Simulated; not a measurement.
# TlZn6: a trial structure relaxed, part 2 of 3

Aim: relax a trial structure of TlZn6 and see where it ends.

DFT PBE, scalar-relativistic, plane waves, PAW.

### Step 3. Rough relaxation on the coarse mesh

File input.yaml:

```yaml
crystal:
  lattice:
    - [4.83719919, 0.0, 0.0]
    - [0.0, 4.83719919, 0.0]
    - [0.0, 0.0, 4.83719919]
  atoms:
    - { symbol: Zn, position: [0.207, 0.5, 0.5] }
    - { symbol: Zn, position: [0.5, 0.207, 0.5] }
    - { symbol: Zn, position: [0.793, 0.5, 0.5] }
    - { symbol: Zn, position: [0.5, 0.793, 0.5] }
    - { symbol: Zn, position: [0.5, 0.5, 0.207] }
    - { symbol: Zn, position: [0.5, 0.5, 0.793] }
    - { symbol: Tl, position: [0.0, 0.0, 0.0] }
basis:
  ecutwfc: 420
kpoints:
  mp_grid: { grid: [4, 4, 4] }
hamiltonian:
  xc: pbe
scf:
  occupations: { method: gaussian, width: 0.1 }
  lower_state_search: "off"
output:
  forces: true
  stress: true
  eigenvalues: true
relax:
  adjacent_minimum: "off"
  f_tol: 0.04
  max_steps: 70
  cell: { stress_tol: 0.4 }
```

The run is started by

```console
> dft run input.yaml --threads 1 --pin off --max-ram 2048MiB --backend cpu --events-out ev --progress --plain --runs-dir out
```

What it wrote:

```text
Warning: RAYON_NUM_THREADS=1 ignored (pool sized by the plan → 1); use --threads N
Engine: dft, x86_64-unknown-linux-gnu
Pseudopotentials: kind: paw
Pseudopotential: Zn, paw, valence charge 12, recommended cutoff 420 eV (normal), Zn.paw
Pseudopotential: Tl, paw, valence charge 13, recommended cutoff 420 eV (normal), Tl.paw
Functional definition: PBE
  parameter kappa = 0.804
  parameter beta = 0.06672455060314922
  exchange = pbe_x(kappa = kappa, mu = beta*pi^2/3)
  correlation = pbe_c(beta = beta)
Crystal: 7 atoms, lattice volume = 113.183 Å³
Basis set: ecut = 420 eV, 2205 PW (Γ), exchange–correlation on 72×72×72 points (8 copies of the dense FFT grid, shifted against one another)
Bands: 51, of which v1, the nominal top of the filled ones, is band 43 counted from 1 (42 counted from 0)
Symmetry: 48 space group operations
Space group: Pm-3m (ITA 221), of the structure as read, at distance tolerance 4.8e-5 Å
k-points: 10 of 64
Non-local potential: Zn, projectors of the file, l = 0: 2, l = 1: 2, l = 2: 3, l = 3: 1
Non-local potential: Tl, projectors of the file, l = 0: 2, l = 1: 2, l = 2: 2, l = 3: 1
PAW form: soft (Blöchl's): semilocal exchange-correlation on the pseudo side does not see the compensation charge
PAW one-centre angular grid: Zn, 590 points (default); XC on 64 Gauss nodes
PAW one-centre angular grid: Tl, 590 points (default); XC on 64 Gauss nodes
Initial density: superposition of atomic densities (neutral atoms: chi_scale 0, normalization atom), corrected by the library's trained network
Initial wavefunctions: pseudopotential atomic-orbital guess
Functional: x = pbe(κ = 0.804, μ = 0.2195149727645171), c = pbe(β = 0.06672455060314922)
SCF iter   1: F=—  HF=-31339.444515 eV  |F-HF|=—  |Δ(HF+E_count)|=         —  Δρ=8.86e-3  dr2=3.41e-1  ethr=1.77e-3  ⟨swp⟩=8.7  Hψ=2519  notcnv=0  defer=1
preconditioner: auto → LDOS  [metal: Δε(μ)=0.018 eV  Ē_g=12.224 eV  σ=0.100 eV  W_gap=0.10  n_scr=32 (ndim 8)  ℏωp=32.2 eV  f_vac=0.017  D(μ)=5.12/eV (n_scr^D=32)  β→1.0]
SCF iter   2: F=—  HF=-31339.371669 eV  |F-HF|=—  |Δ(HF+E_count)|=   7.28e-2  Δρ=9.56e-3  dr2=7.50e-2  ethr=4.01e-4  ⟨swp⟩=2.4  Hψ=1020  notcnv=0  defer=23
SCF iter   3: F=—  HF=-31339.362812 eV  |F-HF|=—  |Δ(HF+E_count)|=   8.86e-3  Δρ=5.84e-3  dr2=4.95e-2  ethr=8.82e-5  ⟨swp⟩=2.0  Hψ=974  notcnv=0  defer=23
SCF iter   4: F=—  HF=-31339.345534 eV  |F-HF|=—  |Δ(HF+E_count)|=   1.73e-2  Δρ=1.48e-3  dr2=8.21e-3  ethr=5.83e-5  ⟨swp⟩=2.0  Hψ=1065  notcnv=0  defer=22
SCF iter   5: F=—  HF=-31339.342892 eV  |F-HF|=—  |Δ(HF+E_count)|=   2.64e-3  Δρ=4.66e-4  dr2=4.27e-4  ethr=9.66e-6  ⟨swp⟩=2.0  Hψ=848  notcnv=0  defer=22
SCF iter   6: F=—  HF=-31339.342824 eV  |F-HF|=—  |Δ(HF+E_count)|=   6.83e-5  Δρ=1.89e-4  dr2=3.22e-5  ethr=5.02e-7  ⟨swp⟩=2.0  Hψ=552  notcnv=0  defer=22
SCF iter   7: F=—  HF=-31339.342865 eV  |F-HF|=—  |Δ(HF+E_count)|=   4.05e-5  Δρ=4.55e-5  dr2=1.67e-6  ethr=3.78e-8  ⟨swp⟩=2.0  Hψ=885  notcnv=0  defer=22
SCF iter   8: F=—  HF=-31339.342864 eV  |F-HF|=—  |Δ(HF+E_count)|=   6.87e-8  Δρ=1.25e-5  dr2=1.32e-7  ethr=1.97e-9  ⟨swp⟩=2.0  Hψ=868  notcnv=0  defer=22
SCF iter   9: F=-31339.342865 eV  HF=-31339.342865 eV  |F-HF|=2.27e-9  |Δ(HF+E_count)|=   1.09e-7  Δρ=2.35e-6  dr2=5.90e-9  ethr=1.18e-10  ⟨swp⟩=10.5  Hψ=2491  notcnv=0
SCF 1 converged in 9 iterations: F = -31339.342865 eV  dr2 = 5.90e-9
relax step   1: F+E_penalty+E_count = -31339.34286460 eV  Δ(F+E_penalty+E_count) = +0.000e0 eV  max|allowed force component| = 1.095e1 eV/Å  Δτ_max = 0.0000 Å  P = +82.337 GPa  Ω = 113.183 Å³  (9 SCF iters, dr2 threshold 1.00e-7 eV, accepted)
Crystal: 7 atoms, lattice volume = 130.943 Å³
Basis set: ecut = 420 eV, 2553 PW (Γ), exchange–correlation on 72×72×72 points (8 copies of the dense FFT grid, shifted against one another)
Initial density: handed on by an earlier stage of this run
Initial wavefunctions: those handed on with the density
iter 1 solved again at ethr=3.66e-4 eV; its pass at ethr=3.10e-3 eV (dr2=3.11e-1 eV) is discarded
SCF iter   1: F=—  HF=-31347.857268 eV  |F-HF|=—  |Δ(HF+E_count)|=         —  Δρ=1.66e-2  dr2=3.04e-1  ethr=3.66e-4  ⟨swp⟩=1.2  Hψ=2839  notcnv=0
preconditioner: auto → LDOS  [metal: Δε(μ)=0.031 eV  Ē_g=11.626 eV  σ=0.100 eV  W_gap=0.17  n_scr=32 (ndim 8)  ℏωp=29.9 eV  f_vac=0.033  D(μ)=4.50/eV (n_scr^D=32)  β→1.0]
SCF iter   2: F=—  HF=-31347.838386 eV  |F-HF|=—  |Δ(HF+E_count)|=   1.89e-2  Δρ=1.95e-2  dr2=2.57e-1  ethr=3.58e-4  ⟨swp⟩=3.0  Hψ=1099  notcnv=0
SCF iter   3: F=—  HF=-31347.755313 eV  |F-HF|=—  |Δ(HF+E_count)|=   8.31e-2  Δρ=4.09e-3  dr2=1.56e-2  ethr=3.02e-4  ⟨swp⟩=2.2  Hψ=1080  notcnv=0  defer=23
SCF iter   4: F=—  HF=-31347.748455 eV  |F-HF|=—  |Δ(HF+E_count)|=   6.86e-3  Δρ=8.10e-4  dr2=6.61e-4  ethr=1.84e-5  ⟨swp⟩=2.0  Hψ=910  notcnv=0  defer=23
SCF iter   5: F=—  HF=-31347.748943 eV  |F-HF|=—  |Δ(HF+E_count)|=   4.88e-4  Δρ=3.16e-4  dr2=1.71e-4  ethr=7.78e-7  ⟨swp⟩=2.0  Hψ=915  notcnv=0  defer=23
SCF iter   6: F=—  HF=-31347.748917 eV  |F-HF|=—  |Δ(HF+E_count)|=   2.61e-5  Δρ=7.31e-5  dr2=2.01e-5  ethr=2.01e-7  ⟨swp⟩=2.0  Hψ=909  notcnv=0  defer=23
SCF iter   7: F=—  HF=-31347.748912 eV  |F-HF|=—  |Δ(HF+E_count)|=   5.06e-6  Δρ=3.11e-5  dr2=1.01e-6  ethr=2.37e-8  ⟨swp⟩=2.0  Hψ=905  notcnv=0  defer=23
SCF iter   8: F=-31347.748912 eV  HF=-31347.748912 eV  |F-HF|=2.92e-8  |Δ(HF+E_count)|=   9.11e-8  Δρ=5.97e-6  dr2=5.19e-8  ethr=8.24e-10  ⟨swp⟩=10.5  Hψ=2428  notcnv=0
SCF 2 converged in 8 iterations: F = -31347.748912 eV  dr2 = 5.19e-8
relax step   2: F+E_penalty+E_count = -31347.74891171 eV  Δ(F+E_penalty+E_count) = -8.406e0 eV  max|allowed force component| = 2.445e0 eV/Å  Δτ_max = 0.0493 Å  P = +41.009 GPa  Ω = 130.943 Å³  energy of the carried Pulay correction = -2.055e-2 eV  (8 SCF iters, dr2 threshold 7.00e-7 eV, accepted)
Crystal: 7 atoms, lattice volume = 150.118 Å³
Basis set: ecut = 420 eV, 2945 PW (Γ), exchange–correlation on 72×72×72 points (8 copies of the dense FFT grid, shifted against one another)
iter 1 solved again at ethr=2.45e-4 eV; its pass at ethr=3.10e-3 eV (dr2=2.08e-1 eV) is discarded
SCF iter   1: F=—  HF=-31351.355056 eV  |F-HF|=—  |Δ(HF+E_count)|=         —  Δρ=1.30e-2  dr2=2.10e-1  ethr=2.45e-4  ⟨swp⟩=1.0  Hψ=3071  notcnv=0
preconditioner: auto → LDOS  [metal: Δε(μ)=0.088 eV  Ē_g=10.968 eV  σ=0.100 eV  W_gap=0.42  n_scr=32 (ndim 8)  ℏωp=27.9 eV  f_vac=0.051  D(μ)=5.61/eV (n_scr^D=32)  β→1.0]
SCF iter   2: F=—  HF=-31351.362153 eV  |F-HF|=—  |Δ(HF+E_count)|=   7.10e-3  Δρ=1.65e-2  dr2=2.14e-1  ethr=2.45e-4  ⟨swp⟩=3.5  Hψ=1194  notcnv=0
SCF iter   3: F=—  HF=-31351.280333 eV  |F-HF|=—  |Δ(HF+E_count)|=   8.18e-2  Δρ=1.22e-3  dr2=2.17e-3  ethr=2.45e-4  ⟨swp⟩=2.0  Hψ=1044  notcnv=0  defer=21
SCF iter   4: F=—  HF=-31351.281582 eV  |F-HF|=—  |Δ(HF+E_count)|=   1.25e-3  Δρ=5.93e-4  dr2=5.98e-4  ethr=2.55e-6  ⟨swp⟩=2.2  Hψ=830  notcnv=0  defer=21
SCF iter   5: F=—  HF=-31351.281938 eV  |F-HF|=—  |Δ(HF+E_count)|=   3.56e-4  Δρ=1.37e-4  dr2=6.36e-5  ethr=7.03e-7  ⟨swp⟩=2.0  Hψ=888  notcnv=0  defer=21
SCF iter   6: F=—  HF=-31351.281922 eV  |F-HF|=—  |Δ(HF+E_count)|=   1.61e-5  Δρ=5.91e-5  dr2=6.29e-6  ethr=7.48e-8  ⟨swp⟩=2.0  Hψ=910  notcnv=0  defer=21
SCF iter   7: F=-31351.281922 eV  HF=-31351.281922 eV  |F-HF|=1.47e-7  |Δ(HF+E_count)|=   6.00e-7  Δρ=1.24e-5  dr2=2.36e-7  ethr=8.24e-10  ⟨swp⟩=9.3  Hψ=2785  notcnv=0
SCF 3 converged in 7 iterations: F = -31351.281922 eV  dr2 = 2.36e-7
relax step   3: F+E_penalty+E_count = -31351.28192212 eV  Δ(F+E_penalty+E_count) = -3.533e0 eV  max|allowed force component| = 1.825e0 eV/Å  Δτ_max = 0.0035 Å  P = +21.043 GPa  Ω = 150.118 Å³  energy of the carried Pulay correction = -3.965e-2 eV  (7 SCF iters, dr2 threshold 7.00e-7 eV, accepted)
[... from here on, the SCF cycles and remarks between the steps are left out ...]
relax step   4: F+E_penalty+E_count = -31353.14431212 eV  Δ(F+E_penalty+E_count) = -1.862e0 eV  max|allowed force component| = 7.244e-1 eV/Å  Δτ_max = 0.0104 Å  P = +7.313 GPa  Ω = 171.005 Å³  energy of the carried Pulay correction = -5.759e-2 eV  (7 SCF iters, dr2 threshold 7.00e-7 eV, accepted)
relax step   5: F+E_penalty+E_count = -31353.46522290 eV  Δ(F+E_penalty+E_count) = -3.209e-1 eV  max|allowed force component| = 2.733e-1 eV/Å  Δτ_max = 0.0075 Å  P = -0.010 GPa  Ω = 184.651 Å³  energy of the carried Pulay correction = -6.800e-2 eV  (6 SCF iters, dr2 threshold 7.00e-7 eV, accepted)
relax step   6: F+E_penalty+E_count = -31353.46964274 eV  Δ(F+E_penalty+E_count) = -4.420e-3 eV  max|allowed force component| = 1.434e-1 eV/Å  Δτ_max = 0.0031 Å  P = -0.065 GPa  Ω = 184.747 Å³  energy of the carried Pulay correction = -6.807e-2 eV  (4 SCF iters, dr2 threshold 7.00e-7 eV, accepted)
relax step   7: F+E_penalty+E_count = -31353.47146927 eV  Δ(F+E_penalty+E_count) = -1.827e-3 eV  max|allowed force component| = 2.054e-3 eV/Å  Δτ_max = 0.0034 Å  P = +0.007 GPa  Ω = 184.607 Å³  energy of the carried Pulay correction = -6.797e-2 eV  (4 SCF iters, dr2 threshold 7.00e-7 eV, accepted)
relax step   8: F+E_penalty+E_count = -31354.16364595 eV  Δ(F+E_penalty+E_count) = -6.922e-1 eV  max|allowed force component| = 9.894e-2 eV/Å  Δτ_max = 0.0000 Å  P = +5.839 GPa  Ω = 184.607 Å³  stress off target by 5.84e0 GPa  SCF on the basis re-selected at this cell (its energy is not comparable with the rows above)  (9 SCF iters)
relax step   9: F+E_penalty+E_count = -31354.49472723 eV  Δ(F+E_penalty+E_count) = -3.311e-1 eV  max|allowed force component| = 4.622e-2 eV/Å  Δτ_max = 0.0021 Å  P = +3.300 GPa  Ω = 196.594 Å³  energy of the carried Pulay correction = -5.371e-3 eV  (6 SCF iters, dr2 threshold 7.00e-7 eV, accepted)
relax step  10: F+E_penalty+E_count = -31354.72901711 eV  Δ(F+E_penalty+E_count) = -2.343e-1 eV  max|allowed force component| = 1.769e-3 eV/Å  Δτ_max = 0.0044 Å  P = +0.449 GPa  Ω = 219.736 Å³  energy of the carried Pulay correction = -2.051e-2 eV  (7 SCF iters, dr2 threshold 7.00e-7 eV, accepted)
relax step  11: F+E_penalty+E_count = -31354.73203478 eV  Δ(F+E_penalty+E_count) = -3.018e-3 eV  max|allowed force component| = 7.874e-4 eV/Å  Δτ_max = 0.0008 Å  P = -0.001 GPa  Ω = 224.719 Å³  energy of the carried Pulay correction = -2.436e-2 eV  (6 SCF iters, dr2 threshold 5.03e-7 eV, accepted)
Basis set: ecut = 420 eV, 4385 PW (Γ), exchange–correlation on 90×90×90 points (8 copies of the dense FFT grid, shifted against one another)
iter 1 solved again at ethr=1.74e-6 eV; its pass at ethr=3.10e-3 eV (dr2=1.48e-3 eV) is discarded
SCF iter   1: F=—  HF=-31354.636250 eV  |F-HF|=—  |Δ(HF+E_count)|=         —  Δρ=1.50e-3  dr2=1.73e-3  ethr=1.74e-6  ⟨swp⟩=2.4  Hψ=3313  notcnv=0
preconditioner: auto → LDOS  [metal: Δε(μ)=0.005 eV  Ē_g=9.231 eV  σ=0.100 eV  W_gap=0.03  n_scr=56 (ndim 8)  ℏωp=22.8 eV  f_vac=0.143  D(μ)=8.18/eV (n_scr^D=80)  β→1.0]
SCF iter   2: F=—  HF=-31354.747354 eV  |F-HF|=—  |Δ(HF+E_count)|=   1.11e-1  Δρ=4.05e-4  dr2=1.14e-3  ethr=1.74e-6  ⟨swp⟩=2.3  Hψ=854  notcnv=0
SCF iter   3: F=—  HF=-31354.746265 eV  |F-HF|=—  |Δ(HF+E_count)|=   1.09e-3  Δρ=2.42e-4  dr2=1.46e-4  ethr=1.35e-6  ⟨swp⟩=2.0  Hψ=857  notcnv=0
SCF iter   4: F=—  HF=-31354.745968 eV  |F-HF|=—  |Δ(HF+E_count)|=   2.97e-4  Δρ=1.81e-4  dr2=1.16e-4  ethr=1.72e-7  ⟨swp⟩=2.0  Hψ=818  notcnv=0
SCF iter   5: F=—  HF=-31354.746930 eV  |F-HF|=—  |Δ(HF+E_count)|=   9.62e-4  Δρ=6.89e-5  dr2=1.20e-5  ethr=1.36e-7  ⟨swp⟩=2.3  Hψ=695  notcnv=0
SCF iter   6: F=—  HF=-31354.747130 eV  |F-HF|=—  |Δ(HF+E_count)|=   2.00e-4  Δρ=1.11e-5  dr2=7.64e-7  ethr=1.42e-8  ⟨swp⟩=2.0  Hψ=632  notcnv=0
SCF iter   7: F=—  HF=-31354.747103 eV  |F-HF|=—  |Δ(HF+E_count)|=   2.71e-5  Δρ=6.60e-6  dr2=5.16e-7  ethr=8.99e-10  ⟨swp⟩=2.0  Hψ=602  notcnv=0
SCF iter   8: F=—  HF=-31354.747103 eV  |F-HF|=—  |Δ(HF+E_count)|=   1.33e-7  Δρ=9.59e-7  dr2=4.99e-9  ethr=6.07e-10  ⟨swp⟩=2.0  Hψ=620  notcnv=0
SCF iter   9: F=-31354.747103 eV  HF=-31354.747103 eV  |F-HF|=9.09e-11  |Δ(HF+E_count)|=  5.82e-11  Δρ=3.60e-7  dr2=6.56e-10  ethr=5.27e-12  ⟨swp⟩=4.2  Hψ=1739  notcnv=0
SCF 12 converged in 9 iterations: F = -31354.747103 eV  dr2 = 6.56e-10
relax step  12: F+E_penalty+E_count = -31354.74710277 eV  Δ(F+E_penalty+E_count) = -1.507e-2 eV  max|allowed force component| = 1.858e-4 eV/Å  Δτ_max = 0.0000 Å  P = -0.023 GPa  Ω = 224.719 Å³  stress off target by 2.34e-2 GPa  SCF on the basis re-selected at this cell (its energy is not comparable with the rows above)  (9 SCF iters)
basis re-selected at this cell: Δ(F+E_penalty+E_count) = -1.507e-2 eV, ΔP = -0.023 GPa vs the last step (what re-selecting the basis moved, of the pressure what is left beyond the Pulay correction that the steps carried, after the strain that the cell walked since its last selection, with what the two solves' SCF thresholds leave and, on support functions, any second-order correction that the steps lacked; it is no measure of the basis error at this ecutwfc). The dense FFT grid was sized anew with the basis: this SCF ran on 45×45×45 points, the steps before it on 40×40×40, so part of this shift can come from that change (see relax.cell in the input reference). This SCF's stress stands 2.34e-2 GPa from its target on what of the cell is left free (relax.cell.stress_tol is 4.00e-1 GPa) and its largest allowed force component is 1.86e-4 eV/Å (relax.f_tol is 4.00e-2 eV/Å): within both
SCF converged after 9 iterations
Free energy (F): -31354.747103 eV
Harris-Foulkes:  -31354.747103 eV  (|F-HF|=9.09e-11)
Internal energy: -31354.705665 eV  (E = F + TS)
E sigma→0 (E₀):  -31354.726384 eV
Entropy (-TS):   -0.041438 eV (-5.920 meV/atom)
Fermi energy:    4.092741 eV
--- Per-component energies (eV) ---
  E_band       = -253.902164
  E_kinetic    = 1111.323742
  E_local      = -15351.599465  (includes V_loc(G=0)·N_el)
  E_nonlocal   = 3978.222646
  E_hartree    = 6534.832415
  E_xc         = -1050.775584
  E_vxc        = -448.036675  (∫ρ·V_xc dr)
  E_paw        = -21106.966058  (= ΣΔE_a)
  E_vpaw       = -2613.472065  (= ΣTr[D̂ρ^β])
  E_aug_tail   = -0.002136  (compensation charges beyond the density's cutoff)
  E_ewald      = -5469.741225
  E_smearing   = -0.041438  (= −TS)
  E_closure    = 0.000000  (closes the sum)
  Σ components = -31354.747103   (vs F -31354.747103, Δ=0.00e0)
--- Forces (eV/Å), atoms counted from 1 ---
  atom   1  Zn     0.00018579    -0.00000000     0.00000000
  atom   2  Zn    -0.00000000     0.00018579    -0.00000000
  atom   3  Zn    -0.00018579     0.00000000    -0.00000000
  atom   4  Zn     0.00000000    -0.00018579     0.00000000
  atom   5  Zn    -0.00000000    -0.00000000     0.00018579
  atom   6  Zn     0.00000000     0.00000000    -0.00018579
  atom   7  Tl    -0.00000000     0.00000000     0.00000000
  max |Σ_I F_I| component: 2.08e-17 eV/Å
--- Stress (GPa, compression-positive) ---
       -0.023362      -0.000000       0.000000
       -0.000000      -0.023362      -0.000000
        0.000000      -0.000000      -0.023362
  P = ⅓ Tr σ = -0.0234 GPa (-0.234 kbar)
--- Band table (eV; the first three rows and the last of 10) ---
  k-point 0: bands = ["-7.9637", "-7.9637", "-7.9622", "-7.9622", "-7.9622", "-4.6275", "-3.5859", "-3.5859", "-3.5859", "-3.3518", "-3.3518", "-3.3214", "-3.3214", "-3.3214", "-3.2508", "-3.2508", "-3.2508", "-3.2456", "-3.2456", "-3.2219", "-3.0407", "-2.9131", "-2.9131", "-2.9131", "-2.8384", "-2.8384", "-2.8384", "-2.7830", "-2.7830", "-2.6896", "-2.6601", "-2.6601", "-2.6601", "-2.4241", "-2.4241", "-2.4241", "-1.6429", "1.4237", "1.4237", "1.5053", "1.5053", "1.5053", "3.0640", "5.8853", "5.8853", "5.8853", "6.5317", "6.5317", "6.5317", "7.5252", "7.5252"]
  k-point 1: bands = ["-7.9636", "-7.9628", "-7.9625", "-7.9625", "-7.9622", "-4.5259", "-3.6685", "-3.5629", "-3.5629", "-3.4049", "-3.4049", "-3.3508", "-3.3404", "-3.3135", "-3.2707", "-3.2475", "-3.2373", "-3.2115", "-3.1637", "-3.1637", "-2.9490", "-2.9490", "-2.9153", "-2.8901", "-2.8682", "-2.7985", "-2.7830", "-2.7798", "-2.7798", "-2.6748", "-2.6592", "-2.6592", "-2.6499", "-2.4928", "-2.4928", "-2.4241", "-1.8096", "0.2332", "1.4506", "1.6853", "1.6853", "2.3448", "3.8216", "4.9654", "4.9654", "6.1690", "6.5757", "6.6837", "6.6837", "6.9064", "8.3494"]
  k-point 2: bands = ["-7.9635", "-7.9628", "-7.9628", "-7.9622", "-7.9620", "-4.3978", "-3.7716", "-3.5113", "-3.5113", "-3.4843", "-3.4843", "-3.3499", "-3.3329", "-3.3015", "-3.2779", "-3.2563", "-3.2518", "-3.1878", "-3.0993", "-3.0993", "-2.9850", "-2.9850", "-2.8972", "-2.8500", "-2.8315", "-2.7830", "-2.6976", "-2.6816", "-2.6816", "-2.6631", "-2.6564", "-2.6564", "-2.6262", "-2.6123", "-2.6123", "-2.4241", "-2.1251", "-0.1400", "1.4785", "1.9111", "1.9111", "2.2043", "4.3238", "4.3238", "5.4517", "6.0022", "6.5200", "6.6224", "6.9788", "6.9788", "8.1199"]
  k-point 9: bands = ["-7.9635", "-7.9635", "-7.9635", "-7.9610", "-7.9610", "-3.6377", "-3.6377", "-3.6377", "-3.6285", "-3.6285", "-3.6285", "-3.5904", "-3.3377", "-3.1563", "-3.1563", "-3.1442", "-3.1442", "-3.1442", "-3.1385", "-3.1385", "-3.1385", "-2.9286", "-2.9286", "-2.9286", "-2.9098", "-2.9098", "-2.9098", "-2.8614", "-2.8614", "-2.6174", "-2.5481", "-2.5481", "-2.5481", "-2.4596", "-2.4596", "-2.3387", "-1.8173", "-0.1295", "-0.1295", "-0.1295", "3.0318", "3.0318", "3.0318", "6.3025", "6.3025", "6.3025", "7.4308", "7.4308", "7.4308", "8.0733", "8.0733"]
--- Relaxed structure (10 steps of the walk, 10 accepted, 2 SCFs on fresh bases) ---
  F+E_penalty+E_count = -31354.74710277 eV   max|allowed force component| = 1.858e-4 eV/Å   (the final SCF, on the basis selected at the relaxed cell)
  cell:  # Å, volume = 224.7192 Å³
    - [6.079670632623055, 2.0061770254033706e-33, 2.503708927703407e-33]
    - [-2.4876595115001792e-33, 6.079670632623055, -7.703719777548943e-34]
    - [-2.8888949165808534e-33, 5.1358131850326295e-34, 6.079670632623055]
  atoms:
    - { symbol: Zn, position: [0.19400833505640064, 0.5, 0.5] }
    - { symbol: Zn, position: [0.5, 0.19400833505640064, 0.5] }
    - { symbol: Zn, position: [0.8059916649435994, 0.5, 0.5] }
    - { symbol: Zn, position: [0.5, 0.8059916649435994, 0.5] }
    - { symbol: Zn, position: [0.5, 0.5, 0.19400833505640064] }
    - { symbol: Zn, position: [0.5, 0.5, 0.8059916649435994] }
    - { symbol: Tl, position: [7.04435027017628e-19, -5.507401120319638e-19, -3.586214682998833e-19] }
```

It took 42 s on 1 thread of Intel Xeon 6975P-C (Granite Rapids), shared host; peak memory 0.56 GiB.

The steps of the relaxation:

| step | energy from step 1 (eV/cell) | largest force component (eV/Å) | pressure (GPa) | volume (Å³) |
| --- | --- | --- | --- | --- |
| 1 | 0.0000 | 10.9518 | 82.34 | 113.18 |
| 2 | -8.4060 | 2.4453 | 41.01 | 130.94 |
| 3 | -11.9391 | 1.8255 | 21.04 | 150.12 |
| 4 | -13.8014 | 0.7244 | 7.31 | 171.00 |
| 5 | -14.1224 | 0.2733 | -0.01 | 184.65 |
| 6 | -14.1268 | 0.1434 | -0.07 | 184.75 |
| 7 | -14.1286 | 0.0021 | 0.01 | 184.61 |
| 8 | -14.8208 | 0.0989 | 5.84 | 184.61 |
| 9 | -15.1519 | 0.0462 | 3.30 | 196.59 |
| 10 | -15.3862 | 0.0018 | 0.45 | 219.74 |
| 11 | -15.3892 | 0.0008 | 0.00 | 224.72 |
| 12 | -15.4042 | 0.0002 | -0.02 | 224.72 |

Step 1 is the start. Steps 8, 12 each repeat the geometry before them on a plane-wave basis chosen anew, so the energy can jump there without any move.

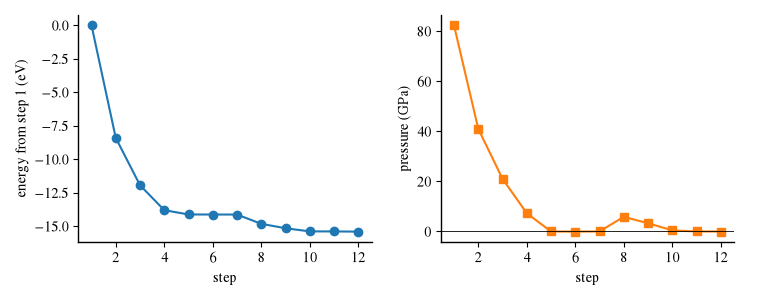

Energy and pressure along the relaxation.

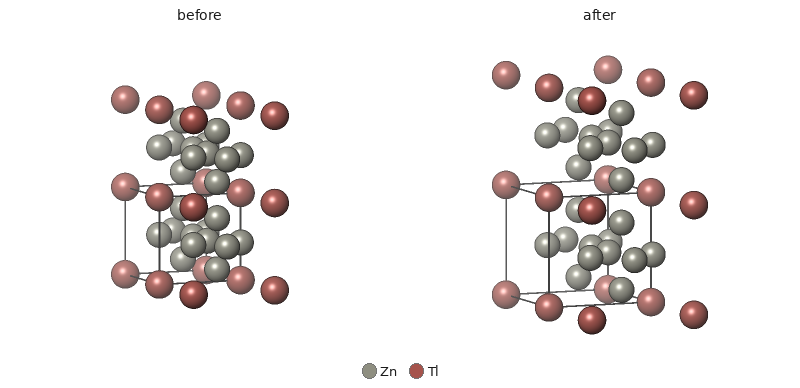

The structure before (left) and after (right) the relaxation, drawn at the same scale.

|  | before | after | change |
| --- | --- | --- | --- |
| a (Å) | 4.837 | 6.080 | +25.7 % |
| b (Å) | 4.837 | 6.080 | +25.7 % |
| c (Å) | 4.837 | 6.080 | +25.7 % |
| volume (Å³/atom) | 16.17 | 32.10 | +98.5 % |
| shortest distance (Å) | 2.003 | 2.359 | +17.8 % |
| space group (0.01 Å) | Pm-3m | Pm-3m | same |

The run keeps the 48 symmetry operations of the start, so it could not have lowered the symmetry.

[end of part 2 of 3]
